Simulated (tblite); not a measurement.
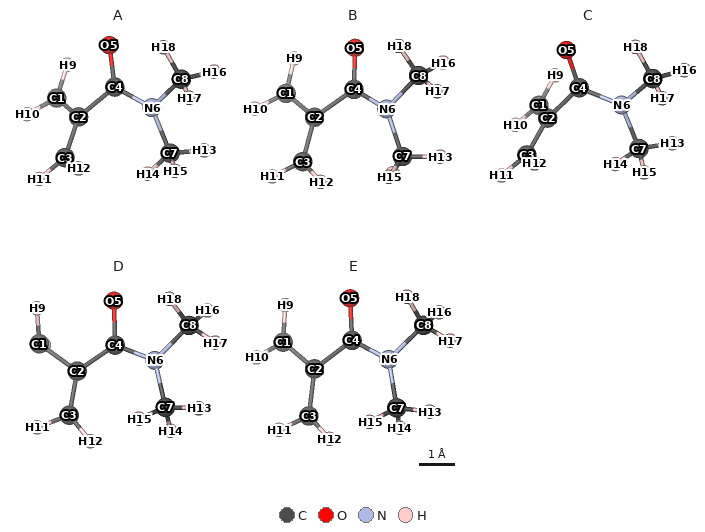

5 geometries from one relaxation of C$_{6}$H$_{10}$NO (multiplicity 2), in shuffled order. Style: ball-and-stick. Shown at a tilt.

These are results of GFN2-xTB geometry optimisation, gas phase in tblite 0.8.0, not measurements. 

Question: Order the frames from highest to lowest energy.

Answer: D, E, B, A, C. They are steps 0, 19, 71, 87, 165, at +42.6 kcal/mol, +9.80 kcal/mol, +6.80 kcal/mol, +2.35 kcal/mol relative to the last. After 165 geometry steps the energy has fallen by 42.6 kcal/mol. H9 moves most after the best rigid fit: 1.99 Å. By element the largest moves are H 1.99 Å, O 1.13 Å, C 1.06 Å, N 0.16 Å. Near-neighbour distances that change, for instance: C1–C2 1.536 → 1.375 Å, C4–O5 1.307 → 1.217 Å, C2–C4 1.421 → 1.508 Å, C2–C3 1.299 → 1.377 Å. Bond angles that change, for instance: C2–C4–N6 129.3° → 116.5°, C3–C2–C4 130.0° → 118.1°, C2–C1–H9 110.7° → 121.2°. Groups turn about C2–C4 by about 75°, N6–C7 by about 55°, N6–C8 by about 50°.

Cost: a run of the GFN2-xTB geometry optimisation behind this (18 atoms in its input) took 0.84 s of wall time on one thread of Arm Neoverse V2, with a peak memory of 0.18 GiB. The host was shared with other jobs.
